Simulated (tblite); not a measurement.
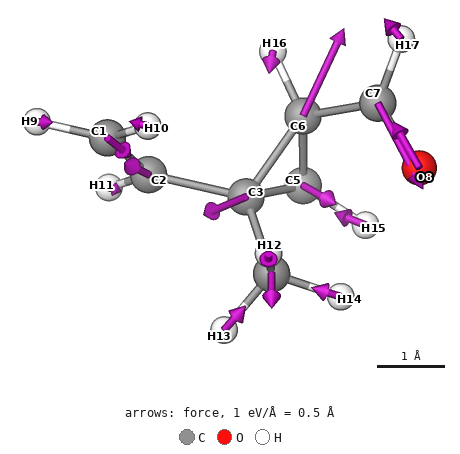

Starting geometry of C7H9O (multiplicity 2) with the computed forces as purple arrows. A ball-and-stick model, seen face on.

Level of theory: GFN2-xTB geometry optimisation, gas phase in tblite 0.8.0. 

Q: What follows when this structure is relaxed?

A: It isn't relaxed: the largest force vector, on a C atom, is 3.00 eV/Å. The final displacements have little in common with the starting forces (cosine between the two patterns 0.10). The atom that moves furthest after the best rigid fit is an H atom (1.66 Å). By element the largest moves are H 1.66 Å, C 0.65 Å, O 0.59 Å. Some distances before and after: C–C 1.494 → 1.588 Å, C–H 1.112 → 1.071 Å, C–H 1.125 → 1.088 Å, C–O 1.242 → 1.207 Å. Among the angles between lasting bonds that change: C–C–H 125.2° → 113.3°, C–C–H 114.8° → 126.5°, C–C–H 118.3° → 128.4°. Among other motions, torsion angles change about C–C by about 65°. The energy falls by 64.2 kJ/mol in 155 geometry steps.

Cost: the GFN2-xTB geometry optimisation behind this (17 atoms in its input) took 0.89 s of wall time on one thread of Arm Neoverse V1, with a peak memory of 0.18 GiB. The host was shared with other jobs, which can slow a run.
